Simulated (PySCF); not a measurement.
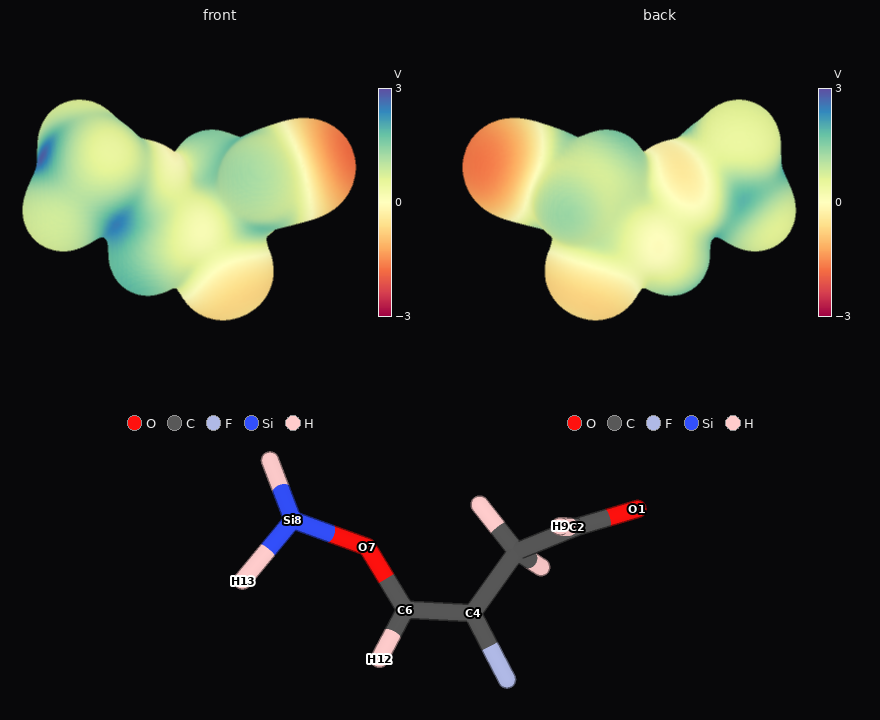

C$_{4}$H$_{6}$FO$_{2}$Si (SMILES O=CC/C(F)=C\O[SiH2]) (doublet). The molecular electrostatic potential painted on the density surface at 0.004 e/bohr³, seen from the front and from behind; the colour scale runs from red (negative) to blue (positive). The bare structure is drawn below in the same view.

Geometry: GFN2-xTB.

Level of theory: PySCF, UKS B3LYP, pcH-1 on C F H O Si, non-relativistic, mean-field spin-orbit, GIAO.

```yaml
atoms:
  - { symbol: O, position_ang: [-3.5127, -0.7940, 0.2849] }
  - { symbol: C, position_ang: [-2.3781, -0.4415, 0.4188] }
  - { symbol: C, position_ang: [-1.3573, -0.3705, -0.6946] }
  - { symbol: C, position_ang: [-0.4760, 0.8262, -0.5661] }
  - { symbol: F, position_ang: [-1.0637, 2.0023, -0.9043] }
  - { symbol: C, position_ang: [0.7865, 0.8621, -0.1368] }
  - { symbol: O, position_ang: [1.4472, -0.2441, 0.2119] }
  - { symbol: Si, position_ang: [2.8513, -0.5449, 1.0011] }
  - { symbol: H, position_ang: [-1.9756, -0.1371, 1.4042] }
  - { symbol: H, position_ang: [-1.8779, -0.3715, -1.6548] }
  - { symbol: H, position_ang: [-0.7281, -1.2615, -0.6226] }
  - { symbol: H, position_ang: [1.3173, 1.8043, -0.0810] }
  - { symbol: H, position_ang: [3.8155, 0.5316, 0.8341] }
  - { symbol: H, position_ang: [3.1511, -1.8620, 0.4829] }
```

Where is the surface potential most negative and most positive?

The most negative region (about −1.7 V, or −39 kcal/mol for a unit charge) lies over O1, the most positive (about +2.5 V, or +58 kcal/mol for a unit charge) over Si8. O1 is a likely acceptor of a hydrogen bond.

Timing: the PySCF run behind this (14 atoms in its input) needed 78 s of wall time on one thread of Arm Neoverse V2, with a peak memory of 1 GiB. The host was shared with other jobs, which can slow a run.
